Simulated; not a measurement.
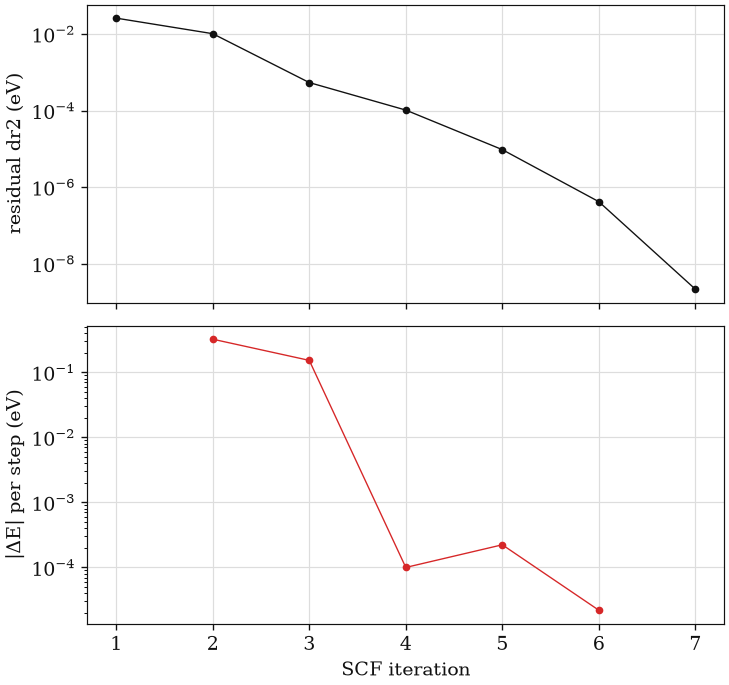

The plot shows the SCF iterations of a calculation: density residual dr2, step-to-step change of the Harris–Foulkes energy. Energy differences below 3 × 10⁻⁶ eV aren't drawn. The starting density is a sum of atomic densities corrected by a trained network.

P (1 atom in the cell, total charge +4), run with an electronic-structure code.

```
crystal:
  lattice:
    - [2.4473017351, 0.0, 0.0]
    - [0.0, 2.4473017351, 0.0]
    - [0.0, 0.0, 2.4396536632]
  atoms:
    - { symbol: P, position: [0.0, 0.0, 0.5] }
basis:
  ecutwfc: 420
kpoints:
  mp_grid: { grid: [22, 22, 24] }
hamiltonian:
  xc: pbe
scf:
  occupations: { method: gaussian, width: 0.1 }
  max_iter: 60
output:
  forces: true
  eigenvalues: true
  stress: true
total_charge: 4
```

Launched with:
```bash
dft run input.yaml --threads 1 --pin off --max-ram 2048MiB --backend cpu --events-out ev --progress --plain --runs-dir out
```

Question: Did the calculation converge?

Answer: It converged, after 7 iterations. The residual falls at every step.

Question: Read the residual at the first and at the last step drawn.

Answer: It starts near 0.03 and ends near 2 × 10⁻⁹ eV.

Question: Is anything amiss with this input?

Answer: The input holds a fault (a charge that the system can't hold). The SCF closed all the same, which doesn't make the results meaningful for the real system.

The run behind this took 7.9 s of wall time on one thread of Intel Xeon Platinum 8375C (Ice Lake), with a peak memory of 0.43 GiB. The host was shared, and the program was a development build.
